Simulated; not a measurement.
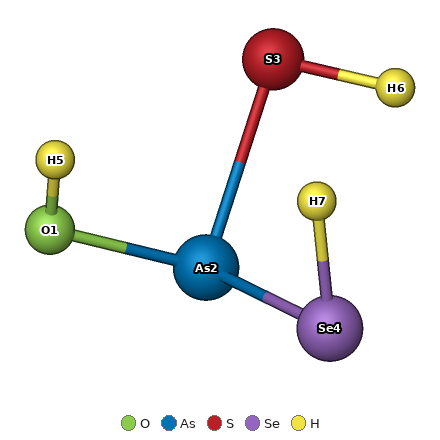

The system is AsH₃OSSe, SMILES O[As](S)[SeH]; the picture shows the reference structure. Coordinates scanned: (1) umbrella angle at As2 (between each of its bonds and their common axis; 90 is planar); (2) change of the bonds As2–O1, As2–S3, As2–Se4, all alike. Nothing is relaxed (all other coordinates rigid). The scan uses an 11 × 11 grid. Points are written as (first, second). All energies are given in kcal/mol relative to the relaxed molecule at the same level. Energies and slopes of some neighbouring points disagree (a jump in structure or state, or too coarse a mesh). These are results of RKS PBE-D4/def2-SVP, not measurements.

Its coordinates:

```xyz
7

O    -1.5030    0.3315   -1.2495
As    0.2289    0.7658   -0.9825
S    -0.0255    1.2795    1.2526
Se    1.3872   -1.3678   -0.7024
H    -1.8504   -0.1627   -0.4774
H     1.2063    0.8076    1.5937
H     0.6177   -1.7220    0.5198
```

Range: umbrella angle at As2 (between each of its bonds and their common axis; 90 is planar) from 49.8 to 130.2°; change of the bonds As2–O1, As2–S3, As2–Se4, all alike from −0.240 to 0.372 Å.

What landscape does the calculation give?

Answer. The lowest grid point is at (114.1°, 0.004 Å), 1.9 kcal/mol from the relaxed molecule at the same level. Some other grid points that lie below all their computed neighbours, which need not make them true minima: (57.8°, 0.004 Å) (3.7 kcal/mol higher). The highest grid point, (90.0°, −0.240 Å), lies 105 kcal/mol above the lowest.

```tsv
second ↓, first →	49.8	57.8	65.9	73.9	82.0	90.0	98.0	106.1	114.1	122.2	130.2
0.372	53	48	51	60	73	77	64	52	45	44	52
0.310	43	37	41	51	65	70	55	42	34	33	43
0.249	35	28	31	42	59	65	48	33	24	24	35
0.188	27	19	23	35	53	61	42	26	16	15	28
0.127	22	12	16	29	50	60	38	20	9	8	23
0.066	19	7	11	25	48	61	36	16	4	4	22
0.004	20	6	9	24	50	66	38	15	2	2	23
−0.057	25	8	10	27	54	76	42	17	4	5	30
−0.118	36	15	17	34	62	79	51	25	10	12	43
−0.179	56	30	30	47	75	89	65	38	24	27	64
−0.240	85	54	52	68	95	106	86	60	46	52	95
```

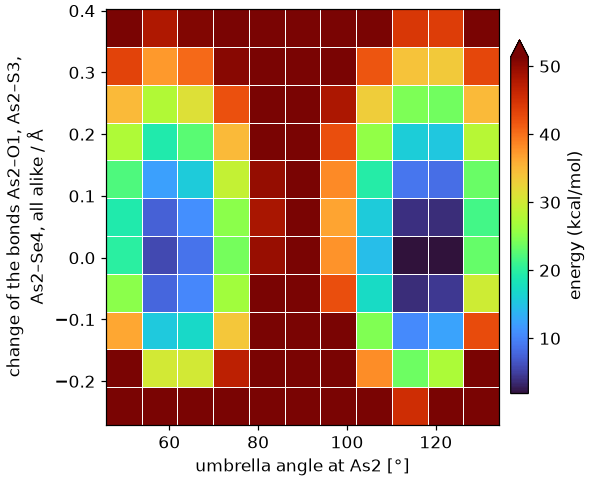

Drawn: one coloured cell a grid point, one colour for all values above the top of the scale.

Each point was launched as `dft run input.yaml --threads 1 --pin off --max-ram 2560MiB --backend cpu --events-out ev --progress --plain --runs-dir out`. Time for the 121 points that were run: 17 min on 1 thread of Arm Neoverse V1 (shared host).
